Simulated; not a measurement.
Geometry relaxation, with input and output: GeSiH₄F₂

GeSiH₄F₂, SMILES F[SiH](F)[GeH3], computed with HF/3-21G, RHF.

The geometry comes from this level: PBE0-D4/def2-TZVP. Figures and captions count atoms from 1; the log counts them from 0 in places.

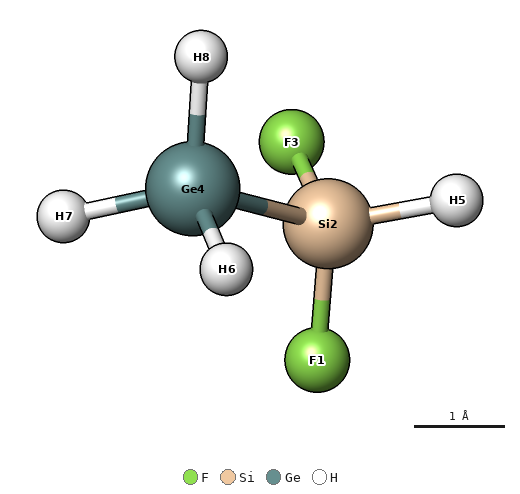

Figure 1. The starting structure (ball-and-stick view, seen at a tilt; atoms are numbered from 1 in the order of the input). Sticks mark near contacts. Bond lengths as drawn: F–Si 1.59 Å, Ge–H 1.53 to 1.54 Å, Ge–Si 2.38 Å and H–Si 1.48 Å.

## Input
```yaml
crystal:
  periodic: [false, false, false]
  atoms:
    - symbol: F
      position_ang: [1.301800, -1.418600, 1.197400]
    - symbol: Si
      position_ang: [1.139900, -0.126600, 0.280900]
    - symbol: F
      position_ang: [1.983100, -0.386400, -1.044700]
    - symbol: Ge
      position_ang: [-1.151500, 0.164400, -0.281300]
    - symbol: H
      position_ang: [1.776500, 1.004200, 0.994900]
    - symbol: H
      position_ang: [-1.970000, 0.389600, 0.998800]
    - symbol: H
      position_ang: [-1.682300, -1.076600, -1.011200]
    - symbol: H
      position_ang: [-1.305500, 1.392900, -1.190400]
basis:
  gaussian:
    orbitals: 3-21G.json
hamiltonian:
  xc: hf
relax:
  f_tol: 0.002
output:
  orbitals: {seedname: orbitals}
```

Launch command:
```bash
dft run input.yaml --threads 1 --pin off --max-ram 3480MiB --events-out events.jsonl --progress --plain --runs-dir runs
```

## The program's output
```
The last accepted step is kept in runs//last_step.txt (removed where the run ends without a failure and the disk answers)
Functional definition: HF
  name "HF"
  exchange = exact_x
  correlation = 0
642 factors; integrals over basis functions are off by at most 2.4e-4 eV
mean field evaluation 1: about -69467.7718 eV, gradient 3.2e1 eV
mean field evaluation 2: about -69467.9121 eV, gradient 3.2e1 eV
mean field evaluation 4: about -69469.9622 eV, gradient 1.5e0 eV
mean field evaluation 8: about -69469.9868 eV, gradient 5.9e-2 eV
mean field -69469.98685673 eV, -2552.9749285365 hartree, gradient 7.9e-5 eV, S^2 0.000000; 0 other end points of the search recorded, 0 dependent functions left out
the calculation of the forces begins
reference -69469.98685673 eV, -2552.9749285365 hartree; 34, 34 occupied and 28, 28 virtual orbitals, 642 factors
relax step   1: F+E_penalty+E_count = -69469.98685673 eV  Δ(F+E_penalty+E_count) = +0.000e0 eV  max|allowed force component| = 1.781e0 eV/Å  Δτ_max = 0.0000 Å  (32 SCF iters, accepted)
these checks for a lower state are left out or cut short: starts, cluster_reference, orbital_swaps, neighbouring_geometries, increment
642 factors; integrals over basis functions are off by at most 2.4e-4 eV
mean field evaluation 16: about -69470.0319 eV, gradient 2.1e-3 eV
mean field -69470.03189094 eV, -2552.9765835131 hartree, gradient 7.7e-6 eV, S^2 0.000000; 0 other end points of the search recorded, 0 dependent functions left out
the calculation of the forces begins
reference -69470.03189094 eV, -2552.9765835131 hartree; 34, 34 occupied and 28, 28 virtual orbitals, 642 factors
relax step   2: F+E_penalty+E_count = -69470.03189094 eV  Δ(F+E_penalty+E_count) = -4.503e-2 eV  max|allowed force component| = 9.917e-1 eV/Å  Δτ_max = 0.0614 Å  (33 SCF iters, accepted)
these checks for a lower state are left out or cut short: starts, cluster_reference, orbital_swaps, neighbouring_geometries, increment
642 factors; integrals over basis functions are off by at most 2.4e-4 eV
mean field -69470.03734990 eV, -2552.9767841264 hartree, gradient 7.7e-6 eV, S^2 0.000000; 0 other end points of the search recorded, 0 dependent functions left out
the calculation of the forces begins
reference -69470.03734990 eV, -2552.9767841264 hartree; 34, 34 occupied and 28, 28 virtual orbitals, 642 factors
relax step   3: F+E_penalty+E_count = -69470.03734990 eV  Δ(F+E_penalty+E_count) = -5.459e-3 eV  max|allowed force component| = 3.295e-1 eV/Å  Δτ_max = 0.0876 Å  (32 SCF iters, accepted)
these checks for a lower state are left out or cut short: starts, cluster_reference, orbital_swaps, neighbouring_geometries, increment
642 factors; integrals over basis functions are off by at most 2.4e-4 eV
mean field evaluation 32: about -69469.8347 eV, gradient 1.4e-2 eV
mean field -69470.05003918 eV, -2552.9772504488 hartree, gradient 8.0e-6 eV, S^2 0.000000; 0 other end points of the search recorded, 0 dependent functions left out
the calculation of the forces begins
reference -69470.05003918 eV, -2552.9772504488 hartree; 34, 34 occupied and 28, 28 virtual orbitals, 642 factors
relax step   4: F+E_penalty+E_count = -69470.05003918 eV  Δ(F+E_penalty+E_count) = -1.269e-2 eV  max|allowed force component| = 5.196e-2 eV/Å  Δτ_max = 0.0526 Å  (34 SCF iters, accepted)
these checks for a lower state are left out or cut short: starts, cluster_reference, orbital_swaps, neighbouring_geometries, increment
642 factors; integrals over basis functions are off by at most 2.4e-4 eV
mean field -69470.05079891 eV, -2552.9772783683 hartree, gradient 8.0e-6 eV, S^2 0.000000; 0 other end points of the search recorded, 0 dependent functions left out
the calculation of the forces begins
reference -69470.05079891 eV, -2552.9772783683 hartree; 34, 34 occupied and 28, 28 virtual orbitals, 642 factors
relax step   5: F+E_penalty+E_count = -69470.05079891 eV  Δ(F+E_penalty+E_count) = -7.597e-4 eV  max|allowed force component| = 3.008e-2 eV/Å  Δτ_max = 0.0126 Å  (34 SCF iters, accepted)
these checks for a lower state are left out or cut short: starts, cluster_reference, orbital_swaps, neighbouring_geometries, increment
642 factors; integrals over basis functions are off by at most 2.4e-4 eV
mean field -69470.05088292 eV, -2552.9772814557 hartree, gradient 8.0e-6 eV, S^2 0.000000; 0 other end points of the search recorded, 0 dependent functions left out
the calculation of the forces begins
reference -69470.05088292 eV, -2552.9772814557 hartree; 34, 34 occupied and 28, 28 virtual orbitals, 642 factors
relax step   6: F+E_penalty+E_count = -69470.05088292 eV  Δ(F+E_penalty+E_count) = -8.401e-5 eV  max|allowed force component| = 8.527e-3 eV/Å  Δτ_max = 0.0075 Å  (34 SCF iters, accepted)
these checks for a lower state are left out or cut short: starts, cluster_reference, orbital_swaps, neighbouring_geometries, increment
642 factors; integrals over basis functions are off by at most 2.4e-4 eV
mean field evaluation 64: about -69470.0509 eV, gradient 2.9e-4 eV
mean field -69470.05088692 eV, -2552.9772816024 hartree, gradient 8.0e-6 eV, S^2 0.000000; 0 other end points of the search recorded, 0 dependent functions left out
the calculation of the forces begins
reference -69470.05088692 eV, -2552.9772816024 hartree; 34, 34 occupied and 28, 28 virtual orbitals, 642 factors
relax step   7: F+E_penalty+E_count = -69470.05088692 eV  Δ(F+E_penalty+E_count) = -3.992e-6 eV  max|allowed force component| = 1.160e-3 eV/Å  Δτ_max = 0.0010 Å  (34 SCF iters, accepted)
```

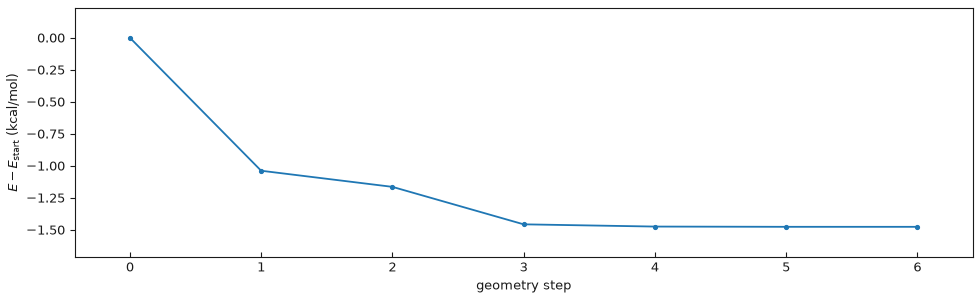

Figure 2. Progress of the relaxation, step by step (the first geometry is step 0 here and step 1 in the log).

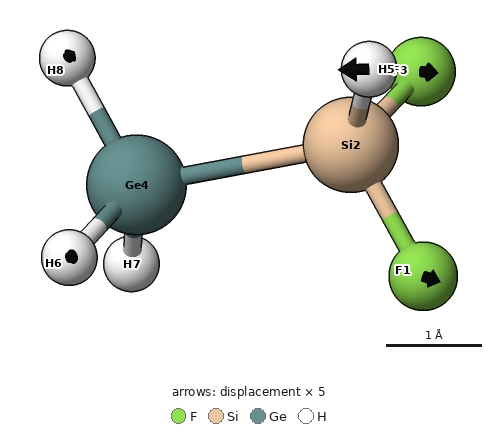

Figure 3. The starting structure with the displacements as black arrows, magnified 5 times (ball-and-stick view, seen at a tilt). The two geometries are laid on each other by the best rigid fit. The largest move after the best rigid fit is that of H5, 0.067 Å. Largest moves by element: H 0.067 Å, F 0.041 Å, Ge 0.015 Å, Si 0.014 Å. Among the contacts that change: F1–Si2 1.592 → 1.628 Å, Si2–H5 1.481 → 1.470 Å. Among the angles that change: F1–Si2–F3 107.0° → 104.4°. After 6 geometry steps the energy has fallen by 1.48 kcal/mol. The largest force component goes from 1.8 to 0.0012 eV/Å. (Atoms are counted from 1 in the order of the input.)

```
642 factors; integrals over basis functions are off by at most 2.4e-4 eV
mean field -69470.05088692 eV, -2552.9772816024 hartree, gradient 8.0e-6 eV, S^2 0.000000; 1 other end points of the search recorded, 0 dependent functions left out
the calculation of the forces begins
reference -69470.05088692 eV, -2552.9772816024 hartree; 34, 34 occupied and 28, 28 virtual orbitals, 642 factors
Total energy: -69470.05088692 eV, -2552.9772816024 hartree
Atom 0 at     1.329608    -1.447245     1.199940 Å, force    -0.000139    -0.000193    -0.000368 eV/Å
Atom 1 at     1.128349    -0.118939     0.280870 Å, force     0.000388    -0.000668    -0.000188 eV/Å
Atom 2 at     2.013972    -0.411271    -1.053223 Å, force    -0.000261    -0.000417    -0.000003 eV/Å
Atom 3 at    -1.166382     0.166028    -0.285093 Å, force    -0.000090     0.000058     0.000002 eV/Å
Atom 4 at     1.714866     1.029198     0.986915 Å, force     0.000152     0.001160     0.000546 eV/Å
Atom 5 at    -1.951081     0.395341     1.013293 Å, force    -0.000131    -0.000008     0.000003 eV/Å
Atom 6 at    -1.693425    -1.073969    -1.014130 Å, force     0.000192     0.000018     0.000029 eV/Å
Atom 7 at    -1.283907     1.403757    -1.184172 Å, force    -0.000111     0.000050    -0.000021 eV/Å
Dipole moment:    -0.390354     0.403674     0.067033 e Å
```

## Trajectory as extended XYZ (Å, eV, eV/Å), 7 frames, from step=1 to step=7
```
8
Properties=species:S:1:pos:R:3:forces:R:3 step=1 energy=-69469.98686
F     1.3018   -1.4186    1.1974    0.2118  -1.3224   0.7635
Si    1.1399   -0.1266    0.2809   -0.8165   1.7813   0.5686
F     1.9831   -0.3864   -1.0447    0.8191  -0.3986  -1.2390
Ge   -1.1515    0.1644   -0.2813   -0.2090   0.0689  -0.0326
H     1.7765    1.0042    0.9949   -0.1881  -0.0987  -0.1026
H    -1.9700    0.3896    0.9988    0.0610  -0.0099   0.0225
H    -1.6823   -1.0766   -1.0112    0.0567  -0.0164   0.0098
H    -1.3055    1.3929   -1.1904    0.0650  -0.0042   0.0099
8
Properties=species:S:1:pos:R:3:forces:R:3 step=2 energy=-69470.03189
F     1.3075   -1.4372    1.1998    0.1520  -0.6447   0.3335
Si    1.1293   -0.1315    0.2754   -0.5432   0.9917   0.2898
F     1.9930   -0.3986   -1.0564    0.4233  -0.2323  -0.5608
Ge   -1.1651    0.1746   -0.2808    0.0659  -0.0897  -0.0211
H     1.7179    1.0191    0.9839    0.0049  -0.0623  -0.0272
H    -1.9509    0.3932    1.0203   -0.0042   0.0099  -0.0470
H    -1.6598   -1.0832   -1.0074   -0.0710   0.0530   0.0026
H    -1.2799    1.4066   -1.1903   -0.0277  -0.0256   0.0303
8
Properties=species:S:1:pos:R:3:forces:R:3 step=3 energy=-69470.03735
F     1.3389   -1.4358    1.1879   -0.0009  -0.2492   0.2849
Si    1.1129   -0.1144    0.2784    0.0617   0.0845   0.0577
F     2.0134   -0.4132   -1.0345    0.1870   0.0322  -0.3295
Ge   -1.1626    0.1521   -0.2904   -0.1161   0.0908   0.0075
H     1.6776    1.0457    0.9836   -0.0214   0.0104  -0.0015
H    -1.9102    0.3738    1.0323   -0.0603   0.0680  -0.0585
H    -1.7427   -1.0587   -1.0218    0.0428  -0.0541  -0.0120
H    -1.2352    1.3935   -1.1911   -0.0928   0.0175   0.0514
8
Properties=species:S:1:pos:R:3:forces:R:3 step=4 energy=-69470.05004
F     1.3451   -1.4487    1.2029   -0.0202  -0.0118  -0.0064
Si    1.1307   -0.1272    0.2777    0.0012   0.0520   0.0257
F     2.0295   -0.4127   -1.0486   -0.0185  -0.0079  -0.0144
Ge   -1.1658    0.1630   -0.2862   -0.0330   0.0007  -0.0104
H     1.6981    1.0311    0.9831    0.0087  -0.0016   0.0015
H    -1.9504    0.4006    1.0115    0.0240  -0.0146   0.0091
H    -1.7102   -1.0687   -1.0163    0.0107  -0.0085  -0.0007
H    -1.2851    1.4054   -1.1796    0.0272  -0.0082  -0.0043
8
Properties=species:S:1:pos:R:3:forces:R:3 step=5 energy=-69470.05080
F     1.3334   -1.4471    1.2012    0.0007  -0.0035  -0.0008
Si    1.1293   -0.1205    0.2804   -0.0283   0.0040  -0.0067
F     2.0179   -0.4106   -1.0520    0.0008  -0.0031  -0.0017
Ge   -1.1678    0.1640   -0.2864    0.0301   0.0011   0.0095
H     1.7103    1.0305    0.9864    0.0020   0.0014   0.0012
H    -1.9482    0.3957    1.0138   -0.0062   0.0000   0.0039
H    -1.7016   -1.0726   -1.0157    0.0047  -0.0041  -0.0005
H    -1.2812    1.4034   -1.1833   -0.0036   0.0041  -0.0050
8
Properties=species:S:1:pos:R:3:forces:R:3 step=6 energy=-69470.05088
F     1.3300   -1.4471    1.2002   -0.0016   0.0005  -0.0034
Si    1.1281   -0.1192    0.2807    0.0085   0.0001   0.0027
F     2.0145   -0.4109   -1.0531   -0.0031  -0.0018   0.0014
Ge   -1.1665    0.1658   -0.2852   -0.0014  -0.0005  -0.0007
H     1.7142    1.0291    0.9868   -0.0019   0.0011  -0.0001
H    -1.9506    0.3953    1.0135   -0.0004   0.0004  -0.0009
H    -1.6944   -1.0738   -1.0142    0.0008   0.0006   0.0004
H    -1.2833    1.4037   -1.1843   -0.0009  -0.0003   0.0006
8
Properties=species:S:1:pos:R:3:forces:R:3 step=7 energy=-69470.05089
F     1.3296   -1.4472    1.1999   -0.0001  -0.0002  -0.0004
Si    1.1283   -0.1189    0.2809    0.0004  -0.0007  -0.0002
F     2.0140   -0.4113   -1.0532   -0.0003  -0.0004   0.0000
Ge   -1.1664    0.1660   -0.2851   -0.0001   0.0001   0.0000
H     1.7149    1.0292    0.9869    0.0002   0.0012   0.0005
H    -1.9511    0.3953    1.0133   -0.0001   0.0000   0.0000
H    -1.6934   -1.0740   -1.0141    0.0002   0.0000   0.0000
H    -1.2839    1.4038   -1.1842   -0.0001   0.0001   0.0000
```

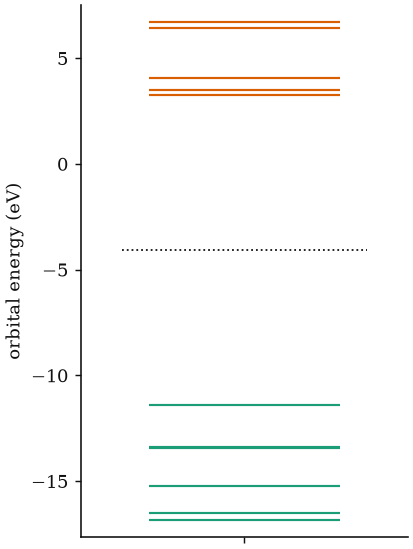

Figure 4. Orbital energies near the frontier; the dotted line parts filled from empty levels, and levels within 0.02 eV of each other stand side by side. Highest filled −11.42 eV, lowest empty 3.28 eV, 14.70 eV apart.

## Summary

| quantity | value |
| --- | --- |
| outcome | converged |
| total energy | −2552.977282 hartree |
| basis functions | 62 |
| largest force | 0.001 eV/Å |
| SCF solution under orbital rotations | stable |
| HOMO | −11.42 eV |
| LUMO | 3.28 eV |
| dipole moment | 2.72 D |
| hardware | 1 thread of Arm Neoverse V1, 112 GiB of memory available, shared host |
| wall time | 9.6 s |
| peak memory | 0.11 GiB |
